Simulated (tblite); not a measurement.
C2H7FGe: geometry relaxation (part 1 of 2)

C2H7FGe, SMILES [CH3][GeH2][CH2]F, computed with GFN2-xTB geometry optimisation, gas phase (tblite 0.8.0).

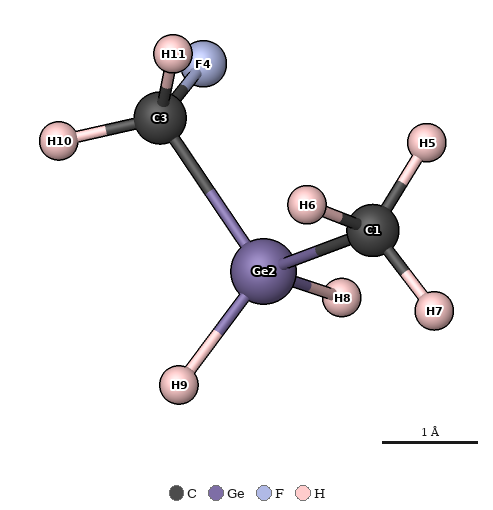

**Figure 1.** The structure as given in the input (ball-and-stick view, seen at a tilt; atoms are numbered from 1 in the order of the input). Sticks mark near contacts. Bond lengths as drawn: C–F 1.37 Å, C–Ge 1.95 to 1.97 Å, C–H 1.10 to 1.12 Å and Ge–H 1.54 to 1.56 Å.

**Input**
```
{"job": {"kind": "relax", "xc": "GFN2-xTB", "basis": "xTB"}, "charge": 0, "multiplicity": 1}
C     -1.503400     0.141100     0.527600
Ge    -0.065600    -0.683000    -0.495100
C      1.503500     0.449200    -0.144500
F      2.331600    -0.291800     0.656900
H     -1.187200     0.204700     1.590800
H     -1.570400     1.199900     0.157600
H     -2.454400    -0.391100     0.389900
H      0.240100    -2.131100    -0.003400
H     -0.443700    -0.638700    -1.988300
H      1.985900     0.761200    -1.076800
H      1.169100     1.382400     0.359300
```

The first line tells a small driver script what to run in tblite; the rest is the geometry in Å.

Run as:
```bash
OMP_NUM_THREADS=1 python <driver script> task.json out
```

**The program's output**
```
step      E/eV     max force
  0    -393.95204    1.020
  1    -394.02589    0.603
  2    -394.08366    0.552
  3    -394.10107    0.329
  4    -394.11506    0.260
  5    -394.12037    0.295
  6    -394.13170    0.354
  7    -394.13824    0.231
  8    -394.14268    0.153
  9    -394.14470    0.138
 10    -394.14601    0.119
 11    -394.14715    0.105
 12    -394.14831    0.121
 13    -394.14942    0.096
 14    -394.15047    0.101
 15    -394.15158    0.125
 16    -394.15308    0.139
 17    -394.15510    0.144
 18    -394.15704    0.119
 19    -394.15834    0.092
 20    -394.15934    0.092
 21    -394.16048    0.121
 22    -394.16199    0.143
 23    -394.16347    0.110
 24    -394.16428    0.059
 25    -394.16459    0.048
 26    -394.16482    0.052
 27    -394.16513    0.051
 28    -394.16542    0.052
 29    -394.16560    0.031
 30    -394.16571    0.030
 31    -394.16583    0.039
 32    -394.16601    0.041
 33    -394.16620    0.045
 34    -394.16638    0.033
 35    -394.16656    0.051
 36    -394.16679    0.071
 37    -394.16710    0.072
 38    -394.16735    0.043
 39    -394.16749    0.024
 40    -394.16759    0.034
 41    -394.16771    0.049
 42    -394.16791    0.054
 43    -394.16816    0.055
 44    -394.16843    0.071
 45    -394.16881    0.081
 46    -394.16955    0.131
 47    -394.17123    0.242
 48    -394.17376    0.371
 49    -394.17720    0.405
 50    -394.17881    0.488
 51    -394.18501    0.140
 52    -394.18719    0.081
 53    -394.18820    0.302
 54    -394.18990    0.131
 55    -394.19156    0.062
 56    -394.19492    0.085
 57    -394.19584    0.113
 58    -394.19679    0.085
 59    -394.19837    0.081
 60    -394.19991    0.076
 61    -394.20066    0.089
 62    -394.20094    0.072
 63    -394.20144    0.050
 64    -394.20165    0.064
 65    -394.20192    0.063
 66    -394.20229    0.055
 67    -394.20273    0.046
 68    -394.20305    0.035
 69    -394.20315    0.022
 70    -394.20317    0.025
 71    -394.20321    0.017
 72    -394.20324    0.012
 73    -394.20327    0.010
 74    -394.20328    0.012
 75    -394.20330    0.014
 76    -394.20331    0.016
 77    -394.20333    0.016
 78    -394.20337    0.019
 79    -394.20340    0.014
 80    -394.20343    0.013
 81    -394.20344    0.013
 82    -394.20346    0.013
 83    -394.20350    0.021
 84    -394.20357    0.028
 85    -394.20366    0.025
 86    -394.20373    0.018
 87    -394.20377    0.015
 88    -394.20379    0.013
 89    -394.20381    0.013
 90    -394.20383    0.011
 91    -394.20385    0.010
 92    -394.20387    0.014
 93    -394.20391    0.017
 94    -394.20397    0.024
 95    -394.20406    0.031
 96    -394.20414    0.029
 97    -394.20418    0.018
 98    -394.20420    0.011
 99    -394.20421    0.010
```

**Trajectory as extended XYZ (Å, eV, eV/Å), 20 of the 100 frames kept, from step=0 to step=99**
```
11
Properties=species:S:1:pos:R:3:forces:R:3 step=0 energy=-393.95204
C    -1.5034    0.1411    0.5276    0.0030   0.7870   0.1850
Ge   -0.0656   -0.6830   -0.4951   -0.3470  -0.8940  -0.3260
C     1.5035    0.4492   -0.1445   -0.5790   0.5670  -0.3730
F     2.3316   -0.2918    0.6569    0.3820   0.4310   0.0240
H    -1.1872    0.2047    1.5908   -0.5310  -0.1820  -0.5910
H    -1.5704    1.1999    0.1576   -0.2900  -0.9190   0.3350
H    -2.4544   -0.3911    0.3899    0.3330   0.4680   0.3380
H     0.2401   -2.1311   -0.0034   -0.1170   0.6730  -0.4010
H    -0.4437   -0.6387   -1.9883    0.1830  -0.1900   0.3900
H     1.9859    0.7612   -1.0768    0.4700  -0.2130   0.3010
H     1.1691    1.3824    0.3593    0.4920  -0.5290   0.1190
11
Properties=species:S:1:pos:R:3:forces:R:3 step=5 energy=-394.12037
C    -1.4964    0.1487    0.5232   -0.2220   0.1550   0.1170
Ge   -0.0923   -0.7102   -0.5087    0.1170   0.1260  -0.0030
C     1.4789    0.4493   -0.1701    0.1790   0.1230   0.0310
F     2.3551   -0.2366    0.6447    0.1370  -0.0490   0.0580
H    -1.2285    0.1890    1.5763   -0.0290  -0.0340   0.0220
H    -1.6071    1.1739    0.1694   -0.0720  -0.0300   0.0280
H    -2.4501   -0.3520    0.4258   -0.1650  -0.0250   0.0500
H     0.2326   -2.0896   -0.0429   -0.0010  -0.0660  -0.0920
H    -0.4280   -0.6694   -1.9654    0.0020  -0.1430  -0.1080
H     2.0374    0.7440   -1.0593    0.0590  -0.0200  -0.0350
H     1.2039    1.3556    0.3811   -0.0050  -0.0360  -0.0670
11
Properties=species:S:1:pos:R:3:forces:R:3 step=10 energy=-394.14601
C    -1.5324    0.1562    0.5351    0.0370  -0.0670  -0.0520
Ge   -0.0901   -0.6866   -0.5078   -0.0140   0.0510   0.0190
C     1.5171    0.4549   -0.1699   -0.0270  -0.0600   0.0000
F     2.3944   -0.2256    0.6506   -0.0270   0.0030  -0.0310
H    -1.2518    0.1805    1.5853   -0.0190   0.0300   0.0140
H    -1.6464    1.1785    0.1818   -0.0630   0.0390   0.0560
H    -2.4902   -0.3455    0.4491    0.0060  -0.0420  -0.0340
H     0.2287   -2.0862   -0.0818   -0.0110  -0.0090   0.0080
H    -0.4184   -0.7162   -1.9786    0.0230   0.0110   0.0340
H     2.0749    0.7376   -1.0650   -0.0050  -0.0020   0.0310
H     1.2198    1.3552    0.3751    0.0990   0.0470  -0.0470
11
Properties=species:S:1:pos:R:3:forces:R:3 step=16 energy=-394.15308
C    -1.5465    0.1554    0.5356    0.0070  -0.0130   0.0090
Ge   -0.0875   -0.6687   -0.4996   -0.0920  -0.0510   0.0140
C     1.5256    0.4543   -0.1723    0.0740   0.0320  -0.0020
F     2.3965   -0.2330    0.6458    0.0200  -0.0450   0.0420
H    -1.2713    0.1824    1.5876   -0.0300  -0.0480   0.0240
H    -1.6910    1.1835    0.2101   -0.0200  -0.0070  -0.0480
H    -2.4914   -0.3708    0.4363    0.0390  -0.0160   0.0010
H     0.2191   -2.0809   -0.0863   -0.0080   0.0870   0.0340
H    -0.4043   -0.7188   -1.9703    0.0030   0.0560  -0.0040
H     2.0854    0.7233   -1.0666    0.0430  -0.0460  -0.1240
H     1.2709    1.3760    0.3539   -0.0360   0.0510   0.0550
11
Properties=species:S:1:pos:R:3:forces:R:3 step=21 energy=-394.16048
C    -1.5623    0.1546    0.5415   -0.0450   0.0110   0.0250
Ge   -0.0929   -0.6427   -0.4883    0.1050   0.0520  -0.0290
C     1.5488    0.4628   -0.1806   -0.0300  -0.0290  -0.0050
F     2.3964   -0.2478    0.6456    0.0230   0.0250  -0.0120
H    -1.3048    0.1659    1.5988   -0.0150   0.0090  -0.0140
H    -1.7461    1.1798    0.2234    0.0250  -0.0520   0.0020
H    -2.4810   -0.4090    0.4208   -0.0560  -0.0160   0.0100
H     0.2061   -2.0509   -0.0694    0.0110   0.0300   0.0380
H    -0.3905   -0.6942   -1.9625   -0.0330   0.0500  -0.0100
H     2.1059    0.6831   -1.0958   -0.0080  -0.0090   0.0820
H     1.3260    1.4011    0.3405    0.0240  -0.0730  -0.0870
11
Properties=species:S:1:pos:R:3:forces:R:3 step=26 energy=-394.16482
C    -1.5817    0.1461    0.5465    0.0080  -0.0180  -0.0150
Ge   -0.0883   -0.6150   -0.4841   -0.0450  -0.0200   0.0160
C     1.5678    0.4577   -0.1870    0.0140  -0.0110  -0.0040
F     2.4065   -0.2539    0.6460    0.0020   0.0080   0.0140
H    -1.3356    0.1561    1.6059    0.0020   0.0060  -0.0030
H    -1.7839    1.1670    0.2328   -0.0100   0.0110  -0.0030
H    -2.4869   -0.4391    0.4135   -0.0090   0.0070   0.0000
H     0.2013   -2.0167   -0.0478    0.0300  -0.0340  -0.0030
H    -0.3891   -0.6605   -1.9586   -0.0210   0.0310   0.0100
H     2.1256    0.6517   -1.1043    0.0350  -0.0030  -0.0180
H     1.3697    1.4092    0.3111   -0.0070   0.0230   0.0050
11
Properties=species:S:1:pos:R:3:forces:R:3 step=31 energy=-394.16583
C    -1.5855    0.1429    0.5459   -0.0080   0.0160   0.0150
Ge   -0.0907   -0.6172   -0.4810    0.0390  -0.0050   0.0020
C     1.5723    0.4554   -0.1897   -0.0030   0.0150   0.0020
F     2.4085   -0.2506    0.6509   -0.0160   0.0020   0.0110
H    -1.3399    0.1564    1.6053   -0.0070   0.0010   0.0050
H    -1.7888    1.1643    0.2315    0.0050  -0.0090  -0.0060
H    -2.4925   -0.4404    0.4139    0.0110   0.0000   0.0000
H     0.2109   -2.0200   -0.0460    0.0000   0.0060  -0.0320
H    -0.3987   -0.6435   -1.9548   -0.0100  -0.0030   0.0110
H     2.1372    0.6446   -1.1056   -0.0150  -0.0170   0.0120
H     1.3728    1.4108    0.3035    0.0040  -0.0060  -0.0190
11
Properties=species:S:1:pos:R:3:forces:R:3 step=36 energy=-394.16679
C    -1.5882    0.1417    0.5501    0.0160  -0.0250   0.0000
Ge   -0.0849   -0.6135   -0.4738   -0.0660   0.0250  -0.0110
C     1.5780    0.4559   -0.1909   -0.0080  -0.0250   0.0060
F     2.4017   -0.2471    0.6646    0.0060   0.0180   0.0170
H    -1.3529    0.1574    1.6111    0.0030   0.0140   0.0180
H    -1.7990    1.1593    0.2297    0.0270   0.0050   0.0000
H    -2.4902   -0.4473    0.4117    0.0030  -0.0200  -0.0020
H     0.2212   -2.0212   -0.0629    0.0000  -0.0020  -0.0050
H    -0.4117   -0.6263   -1.9425    0.0060  -0.0030  -0.0190
H     2.1463    0.6236   -1.1075    0.0160  -0.0110  -0.0080
H     1.3852    1.4201    0.2845   -0.0030   0.0230   0.0040
11
Properties=species:S:1:pos:R:3:forces:R:3 step=42 energy=-394.16791
C    -1.5864    0.1357    0.5567   -0.0260   0.0240   0.0140
Ge   -0.0891   -0.6104   -0.4750    0.0410  -0.0350   0.0050
C     1.5787    0.4537   -0.1900   -0.0010   0.0220  -0.0100
F     2.3925   -0.2333    0.6875   -0.0230   0.0070   0.0070
H    -1.3605    0.1638    1.6199    0.0280  -0.0210  -0.0060
H    -1.7909    1.1522    0.2274   -0.0130   0.0030   0.0040
H    -2.4877   -0.4543    0.4152    0.0020   0.0020   0.0070
H     0.2295   -2.0227   -0.0844   -0.0200   0.0100  -0.0050
H    -0.4248   -0.6103   -1.9421    0.0110   0.0070  -0.0120
H     2.1571    0.5987   -1.1056    0.0000  -0.0050   0.0210
H     1.3870    1.4298    0.2645    0.0010  -0.0140  -0.0250
11
Properties=species:S:1:pos:R:3:forces:R:3 step=47 energy=-394.17123
C    -1.5847    0.1218    0.5785    0.0830  -0.0460  -0.0540
Ge   -0.0841   -0.6050   -0.4863   -0.1840   0.1570   0.0040
C     1.5840    0.4570   -0.1976    0.0500  -0.0960   0.0410
F     2.3238   -0.1748    0.7857   -0.0340   0.0480  -0.0370
H    -1.3583    0.1591    1.6409    0.0810  -0.0580  -0.0140
H    -1.8034    1.1349    0.2502   -0.0270   0.0130  -0.0270
H    -2.4768   -0.4835    0.4434   -0.0030   0.0150  -0.0060
H     0.2225   -2.0322   -0.1529    0.0140  -0.0110   0.0100
H    -0.4387   -0.5426   -1.9562    0.0380  -0.0110   0.0930
H     2.2139    0.4925   -1.0897    0.0150   0.0230   0.0420
H     1.4071    1.4756    0.1579   -0.0320  -0.0340  -0.0510
11
Properties=species:S:1:pos:R:3:forces:R:3 step=52 energy=-394.18719
C    -1.5563    0.1030    0.6014   -0.0200   0.0010  -0.0220
Ge   -0.1028   -0.5986   -0.5244    0.0370   0.0180  -0.0020
C     1.5693    0.4428   -0.2025    0.0390   0.0220  -0.0100
F     2.1808   -0.0445    0.9360   -0.0290   0.0300  -0.0210
H    -1.2663    0.1202    1.6504    0.0330   0.0290  -0.0660
H    -1.7932    1.1167    0.2833   -0.0010   0.0080   0.0810
H    -2.4593   -0.4947    0.5146    0.0090  -0.0300  -0.0300
H     0.1806   -2.0485   -0.2531    0.0130   0.0440  -0.0100
H    -0.4251   -0.4596   -1.9904   -0.0370  -0.0190   0.0280
H     2.2970    0.3594   -1.0139   -0.0100  -0.0650   0.0300
H     1.3808    1.5064   -0.0272   -0.0320  -0.0390   0.0220
```

Run time: the GFN2-xTB geometry optimisation behind this (11 atoms in its input) took 0.61 s (wall time) on one thread of Arm Neoverse N1, with a peak memory of 0.18 GiB. The host was shared with other jobs, which can slow a run.
